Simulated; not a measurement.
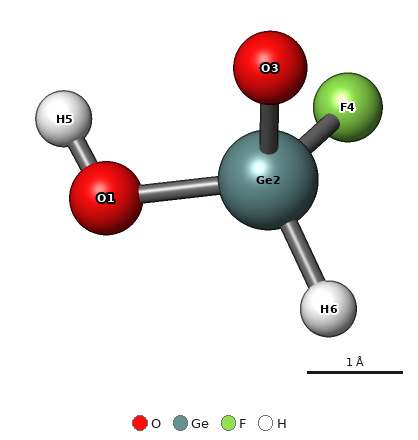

*The structure as given in the input (ball-and-stick view, seen at a tilt; atoms are numbered from 1 in the order of the input). Sticks mark near contacts.*

Bond lengths as drawn: F–Ge 1.74 Å, Ge–H 1.52 Å, Ge–O 1.76 to 1.80 Å and H–O 0.97 Å.

**Single-point calculation of GeH2O2F**

- system: GeH2O2F, multiplicity 2
- method: HF/def2-SVP, UHF

The geometry was optimised with B3LYP/def2-SVP.

### Input
```yaml
crystal:
  periodic: [false, false, false]
  atoms:
    - symbol: O
      position_ang: [-0.665689, 1.246648, -0.625867]
    - symbol: Ge
      position_ang: [-0.223612, -0.026920, 0.508260]
    - symbol: O
      position_ang: [1.392047, -0.589336, -0.039725]
    - symbol: F
      position_ang: [-1.296206, -1.383483, 0.327613]
    - symbol: H
      position_ang: [-0.637810, 0.965333, -1.552144]
    - symbol: H
      position_ang: [-0.311831, 0.488358, 1.939363]
basis:
  gaussian: {orbitals: def2-SVP}
magnetization: {spin_polarized: true, initial_magnetization: 1}
hamiltonian: {xc: hf}
```

Hardware: 1 thread of Arm Neoverse V2, 24 GiB of memory available, shared host.

Launched with:
```bash
dft run input.yaml --threads 1 --pin off --max-ram 3480MiB --events-out events.jsonl --progress --plain --runs-dir runs
```

### What the program printed
```
Functional definition: HF
  name "HF"
  exchange = exact_x
  correlation = 0
800 factors; integrals over basis functions are off by at most 1.3e-3 eV
mean field evaluation 1: about -63267.0999 eV, gradient 3.3e1 eV
mean field evaluation 2: about -63267.1315 eV, gradient 3.3e1 eV
mean field evaluation 4: about -63273.1485 eV, gradient 3.6e0 eV
mean field evaluation 8: about -63273.3719 eV, gradient 7.1e-1 eV
mean field evaluation 16: about -63273.4220 eV, gradient 5.2e-2 eV
mean field evaluation 32: about -63273.4599 eV, gradient 2.5e-5 eV
mean field evaluation 64: about -63273.4331 eV, gradient 3.6e-1 eV
mean field evaluation 96: about -63273.4374 eV, gradient 4.0e-1 eV
mean field evaluation 128: about -63273.3971 eV, gradient 5.0e-1 eV
mean field -63273.45990200 eV, -2325.2567631070 hartree, gradient 1.6e-6 eV, S^2 0.756262; 2 other end points of the search recorded, 0 dependent functions left out
reference -63273.45990200 eV, -2325.2567631070 hartree; 30, 29 occupied and 54, 55 virtual orbitals, 800 factors
Total energy: -63273.45990200 eV, -2325.2567631070 hartree
```

### Key numbers

| quantity | value |
| --- | --- |
| outcome | converged |
| total energy | −2325.256763 hartree |
| basis functions | 84 |
| ⟨S²⟩ | 0.756 |
| SCF solution under orbital rotations | stable |
| wall time | 5.7 s |
| peak memory | 0.21 GiB |
